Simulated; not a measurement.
# Calculations on CH6BO2

### Relaxation

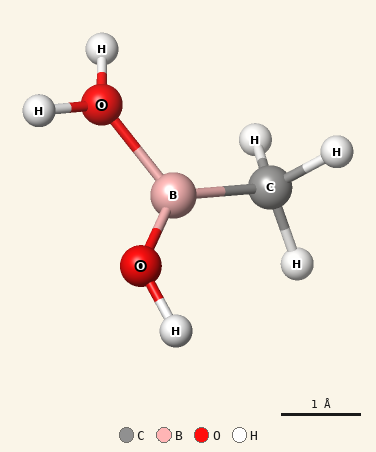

CH6BO2 (charge +1), before the relaxation. Style: ball-and-stick. Shown at a tilt.

The run was meant to prepare an end point of a later path (torsion) calculation, from a guessed geometry; whether the relaxed structure still is that end point isn't judged here.

The calculation used an electronic-structure code, RKS PBE-D4/def2-SVP.

The input:
```yaml
crystal:
  periodic: [false, false, false]
  atoms:
    - { symbol: C, position_ang: [-0.3311, 0.14889, -1.18986] }
    - { symbol: B, position_ang: [0.03128, -0.27542, 0.27044] }
    - { symbol: O, position_ang: [0.02196, -1.41094, 0.91487] }
    - { symbol: O, position_ang: [0.54484, 0.77739, 1.15983] }
    - { symbol: H, position_ang: [0.53753, 0.05594, -1.842] }
    - { symbol: H, position_ang: [-0.66768, 1.17861, -1.27176] }
    - { symbol: H, position_ang: [-1.10095, -0.48013, -1.62866] }
    - { symbol: H, position_ang: [-0.23621, -2.2522, 0.53774] }
    - { symbol: H, position_ang: [0.71969, 0.53489, 2.08561] }
    - { symbol: H, position_ang: [0.48064, 1.72298, 0.96378] }
total_charge: 1
basis:
  gaussian: { orbitals: def2-SVP }
hamiltonian:
  xc: pbe
  dispersion: d4
relax:
  f_tol: 0.015
  max_steps: 40
```

Command:
```bash
dft run input.yaml --threads 1 --pin off --max-ram 2048MiB --backend cpu --events-out ev --progress --plain --runs-dir out
```

Where does the relaxation end?

Over 19 accepted moves (22 points after the start) the energy falls by 0.103 eV. Largest force component: 1.8 eV/Å at the start, 0.0092 eV/Å at the end. The line search rejected the trial steps at points 4, 11, 14 of the run, counted from 0. The forces were under the threshold at step 12 (counted from 0), but the run went on from there. H6 moves most after the best rigid fit: 0.36 Å. Largest moves by element: H 0.36 Å, O 0.11 Å, B 0.05 Å, C 0.02 Å. Among the contacts that change: B2–O4 1.471 → 1.514 Å, C1–H5 1.090 → 1.113 Å, B2–O3 1.306 → 1.327 Å, O3–H8 0.957 → 0.977 Å. Among the angles between lasting bonds that change: B2–O3–H8 124.9° → 117.9°, B2–O4–H9 117.4° → 120.8°, C1–B2–O3 134.1° → 136.8°. Among other motions, groups turn about C1–B2 by about 25°. Cost: 54 s on 1 thread of Arm Neoverse V1, with other jobs on the host, peak memory 0.12 GiB.

Final geometry:

```xyz
10

C    -0.3369    0.1341   -1.1914
B    -0.0048   -0.2974    0.2538
O    -0.0698   -1.4130    0.9689
O     0.5637    0.7720    1.1621
H     0.5901    0.3913   -1.7501
H    -0.9931    1.0302   -1.2227
H    -0.8456   -0.6737   -1.7520
H    -0.4170   -2.2155    0.5342
H     0.8020    0.5658    2.0963
H     0.7116    1.7062    0.9010
```

The end point in the same view:

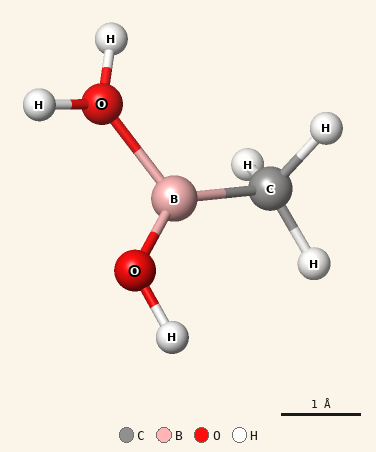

### Relaxation

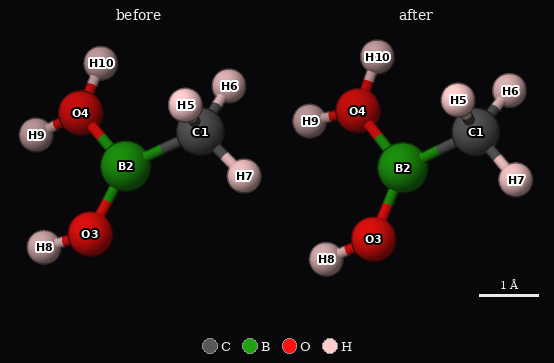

The structure of CH6BO2 (charge +1) before (left) and after (right) a relaxation, at one scale.

The picture is a ball-and-stick view, seen at a tilt.

The run was meant to prepare an end point of a later path (torsion) calculation, from a guessed geometry; whether the relaxed structure still is that end point isn't judged here.

Theory: RKS PBE-D4/def2-SVP.

The input:
```yaml
crystal:
  periodic: [false, false, false]
  atoms:
    - { symbol: C, position_ang: [-0.3311, 0.14889, -1.18986] }
    - { symbol: B, position_ang: [0.03128, -0.27542, 0.27044] }
    - { symbol: O, position_ang: [0.02196, -1.41094, 0.91487] }
    - { symbol: O, position_ang: [0.54484, 0.77739, 1.15983] }
    - { symbol: H, position_ang: [0.53753, 0.05594, -1.842] }
    - { symbol: H, position_ang: [-0.66768, 1.17861, -1.27176] }
    - { symbol: H, position_ang: [-1.10095, -0.48013, -1.62866] }
    - { symbol: H, position_ang: [0.27232, -1.52169, 1.83229] }
    - { symbol: H, position_ang: [0.71969, 0.53489, 2.08561] }
    - { symbol: H, position_ang: [0.48064, 1.72298, 0.96378] }
total_charge: 1
basis:
  gaussian: { orbitals: def2-SVP }
hamiltonian:
  xc: pbe
  dispersion: d4
relax:
  f_tol: 0.015
  max_steps: 40
```

Run as
```bash
dft run input.yaml --threads 1 --pin off --max-ram 2048MiB --backend cpu --events-out ev --progress --plain --runs-dir out
```

**Describe what moved and what it gained.**

The atom that moves furthest after the best rigid fit is H9 (0.26 Å). By element the largest moves are H 0.26 Å, O 0.15 Å, C 0.04 Å, B 0.04 Å. Among the contacts that change: B2–O4 1.471 → 1.537 Å, C1–H5 1.090 → 1.114 Å, C1–B2 1.563 → 1.543 Å, O3–H8 0.957 → 0.974 Å. Bond angles that change, for instance: B2–O4–H9 117.4° → 127.4°, O3–B2–O4 109.1° → 116.7°, C1–B2–O3 134.1° → 129.0°. After 11 accepted moves (13 points after the start) the energy has fallen by 24.0 kJ/mol. The largest force component goes from 1.4 to 0.0085 eV/Å. The line search rejected the trial steps at points 3, 5 of the run, counted from 0. The forces were under the threshold at step 8 (counted from 0), but the run went on from there. Cost: 34 s on 1 thread of Arm Neoverse V1 (shared host), peak memory 0.12 GiB.

### Path

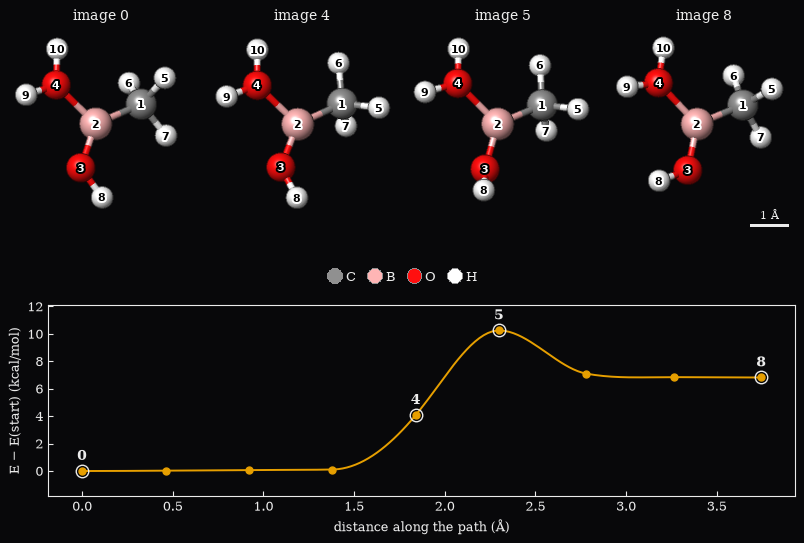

A nudged-elastic-band calculation for CH₆BO₂ (charge +1). Images are numbered from 0 (start) to 8 (end). The picture is a ball-and-stick view, seen at a tilt.

Theory: RKS PBE-D4/def2-SVP. Settings: 7 movable images; climbing image; force threshold 0.05 eV/Å; iteration limit 60; starting path through a guess of the saddle point.

Q: Read off the barrier and say what moves.

A: The motion is a rotation about the B2–O3 bond by about 180°. No bond forms or breaks between the ends. Bond angles that change up to the highest image, for instance: B2–O3–H8 117.9° → 143.2°, O3–B2–O4 106.8° → 112.4°. The energy climbs by 10.3 kcal/mol to image 5 and then falls by 3.4 kcal/mol, so the end point sits at +6.8 kcal/mol. The band is converged. At the top, the vibrational analysis gives one imaginary mode (569i cm⁻¹), as a transition state must have.

The run took 3.6 min on 1 thread of Arm Neoverse V1 (shared host), peak memory 0.11 GiB.
